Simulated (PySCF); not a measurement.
## Electronic structure of C₂H₅F₃NSi (doublet) in real space

Input

```
{"job": {"kind": "epr", "basis": "pcH-1"}, "charge": 0, "multiplicity": 2}
C     -0.204938     1.773675     0.525929
Si     0.321871     0.305227    -0.457825
N      1.677495    -0.615802     0.041443
C     -1.128414    -0.980036    -0.220103
F     -1.160161    -1.509169     1.023773
F     -2.345074    -0.431685    -0.417912
F     -1.054319    -2.028129    -1.062315
H      0.481308     2.349776     1.122641
H     -1.220772     2.130409     0.542384
H      0.415798     0.514255    -1.902226
H      1.610236    -1.267428     0.807436
H      2.608168    -0.241778    -0.029250
```

Run with:

```sh
OMP_NUM_THREADS=1 python probes_run.py task.json out
```

Geometry: GFN2-xTB.

Method: PySCF 2.14.0, density-fitted response routines, UKS B3LYP, pcH-1 on C F H N Si, non-relativistic, mean-field spin-orbit, GIAO.

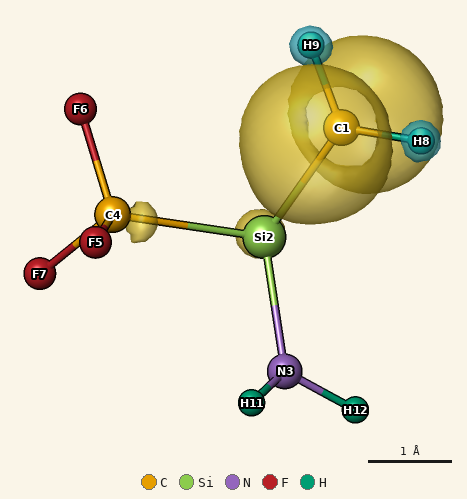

Figure 1. Isosurfaces of the spin density (α minus β) at +0.03 (yellow) and −0.03 e/Å³ (cyan), seen across its widest extent.

> Which atoms carry the spin?

The unpaired spin (1 electron) lies mostly on C1 (about 0.7) and Si2 (about 0.1), in electrons by Hirshfeld's partition.

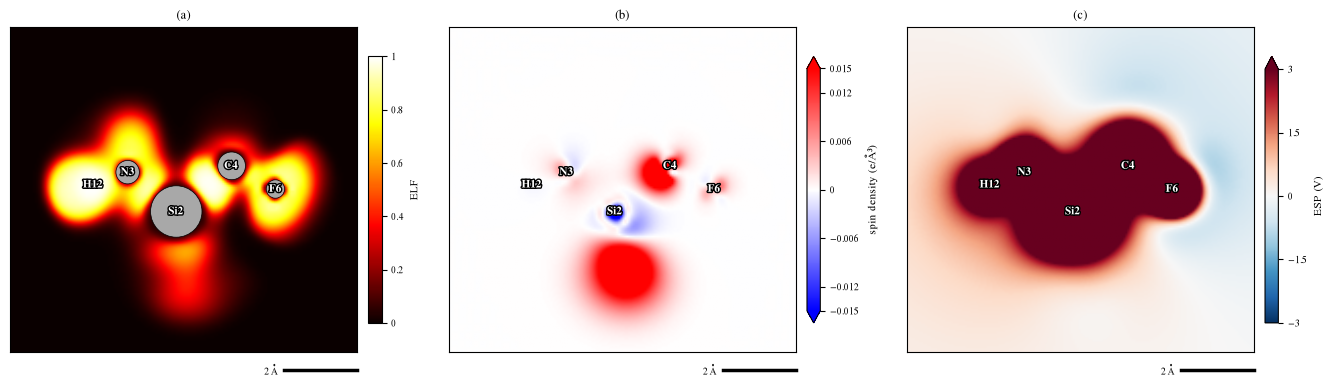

Figure 2. (a) ELF; (b) spin density; (c) electrostatic potential on the plane of atoms Si2, C4 and F6. Grey discs cover the atomic cores in the ELF map.

> Read the bonding off the picture.

Atoms in the plane: Si, N, C, F and H. C–F (1.35 Å): the ELF peaks at about 0.85 between the atoms: a shared but strongly polarised pair. Si–N (1.71 Å): the ELF peaks at about 0.90 between the atoms; a shared but strongly polarised pair. N–H (1.01 Å): the ELF climbs to about 1 towards the hydrogen, as it does in any bond to H: a covalent bond by its length. C–Si (1.95 Å): the ELF peaks at about 1 between the atoms (a shared electron pair). The ELF also peaks beside F6, away from the bonds: non-bonding electrons, paired or unpaired.

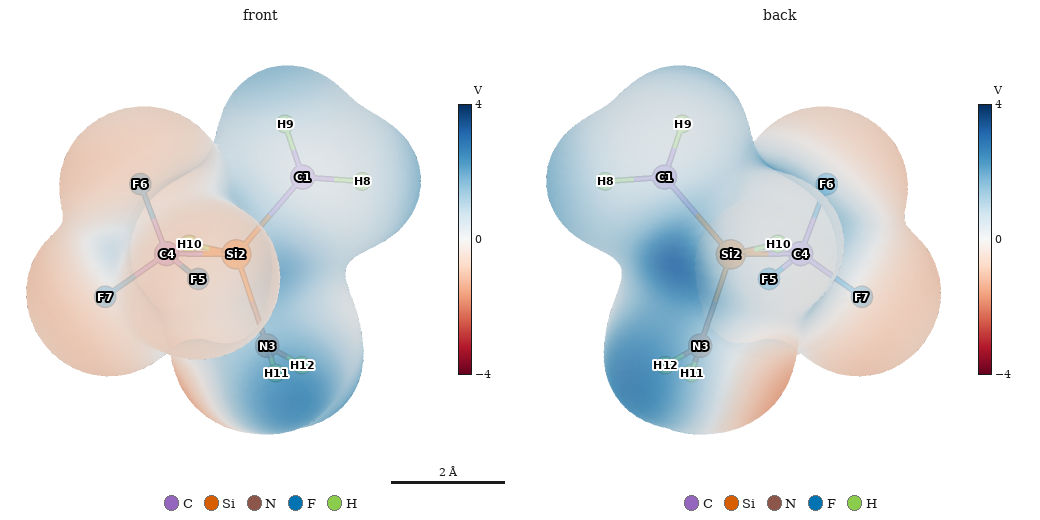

Figure 3. The molecular electrostatic potential painted on the density surface at 0.004 e/bohr³, seen from the front and from behind; the colour scale runs from red (negative) to blue (positive).

> Describe the electrostatic potential map.

The most negative region (about −1.4 V, or −32 kcal/mol for a unit charge) lies over N3, the most positive (about +2.9 V, or +67 kcal/mol for a unit charge) over Si2. N3 is a likely acceptor of a hydrogen bond.

Time and hardware: the PySCF run behind this (12 atoms in its input) needed 59 s of wall time on one thread of Arm Neoverse V2, with a peak memory of 0.9 GiB. The host was shared with other jobs, which can slow a run.
